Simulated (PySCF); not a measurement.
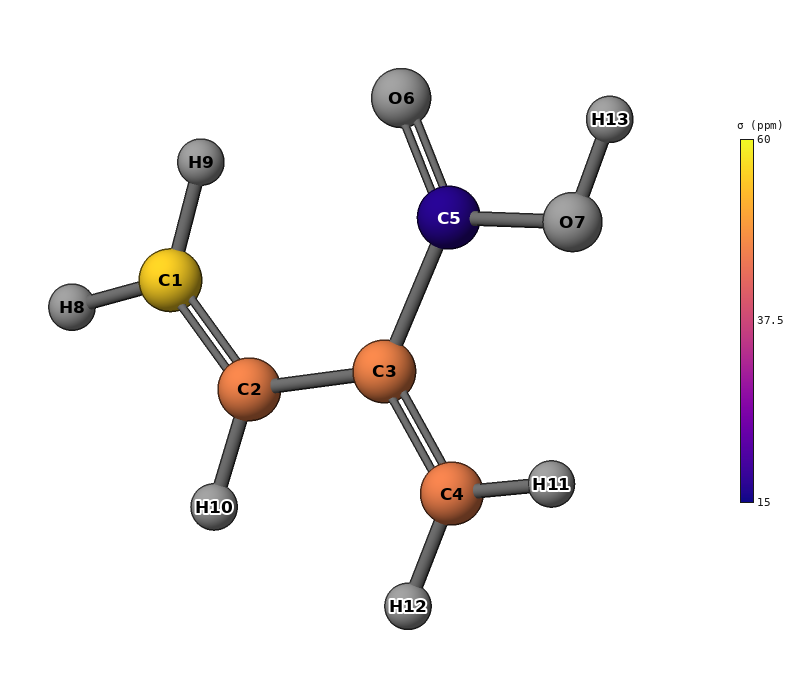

Atoms are coloured by their isotropic NMR shieldings (C only, the others grey). Geometry: an end point of a reaction path computed with GFN2-xTB. Properties computed with GIAO PBE0/pcSseg-1 NMR shielding, non-relativistic, gas phase (PySCF 2.14.0).

Give the isotropic NMR shieldings of the C atoms atom by atom.

```csv
atom,σ (ppm)
C1,55.6
C2,46.6
C3,46.8
C4,46.1
C5,17.1
```

The PBE0/pcSseg-1 NMR shielding run behind this (13 atoms in its input) took 14 s of wall time on one thread of Arm Neoverse V1, with a peak memory of 0.71 GiB. The host was shared with other jobs.
